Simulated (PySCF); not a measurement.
**H: atomic calculation**

H, configuration 1s1, multiplicity 2. Computed at this level: unrestricted HF, aug-cc-pVDZ, non-relativistic, point nucleus (PySCF).

### The input
```python
from pyscf import gto, scf, dft, mp, cc
import basis_set_exchange as bse
mol = gto.M(atom="H 0 0 0", charge=0, spin=1, symmetry="D2h",
            basis=gto.basis.parse(bse.get_basis("aug-cc-pVDZ", elements=["H"], fmt="nwchem")))
mf = scf.UHF(mol)
mf.irrep_nelec = {'Ag': (1, 0)}
mf.kernel()
```

The script is an equivalent of what the driver set up; the driver started from orbitals of its own, so the log can be shorter than this script's would be, and it computed the properties (radii, ⟨L²⟩, response) afterwards. It held the occupations shell by shell, which the script's counts by irreducible representation don't always enforce.

Hardware: 1 CPU thread, shared host.

### The program's output (extracts)
```
damping factor = 0
level_shift factor = 0
DIIS = <class 'pyscf.scf.diis.CDIIS'>
diis_start_cycle = 1
diis_space = 10
diis_damp = 0
SCF conv_tol = 1e-09
SCF conv_tol_grad = None
number electrons alpha = 1  beta = 0
cycle= 1 E= -0.499334315439586  delta_E= -2.22e-16  |g|= 7.23e-10  |ddm|= 1.27e-08
converged SCF energy = -0.499334315439586  <S^2> = 0.75  2S+1 = 2
```

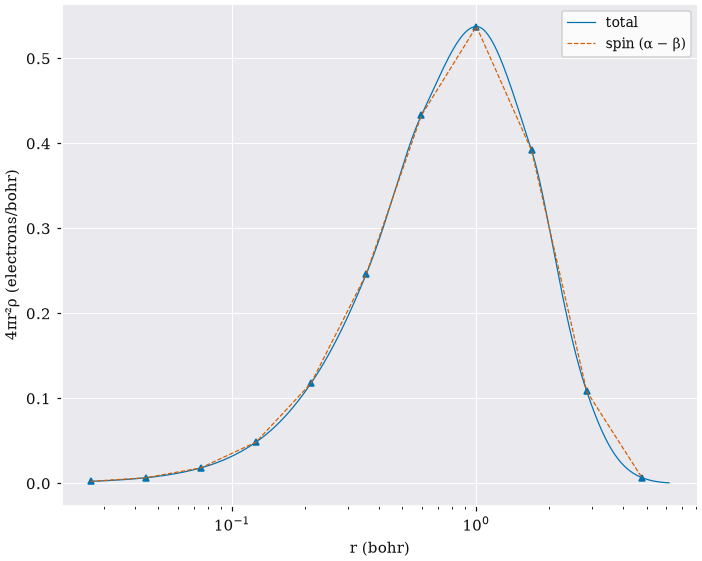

Spherically averaged radial density 4πr²ρ of the mean field and its spin part; markers are the stored points, which are sparse, and the line is a monotone interpolation between them. The largest stored value is 0.537 electrons/bohr at r = 1.0 bohr. Root-mean-square radii of the shells: 1s 1.74 bohr.

### Key numbers

- outcome: converged
- total energy: −0.499334 hartree
- kinetic energy: 0.497884 hartree
- −E/T (1 by the virial theorem at the basis-set limit): 1.0029
- ⟨S²⟩: 0.750
- SCF iterations: 1
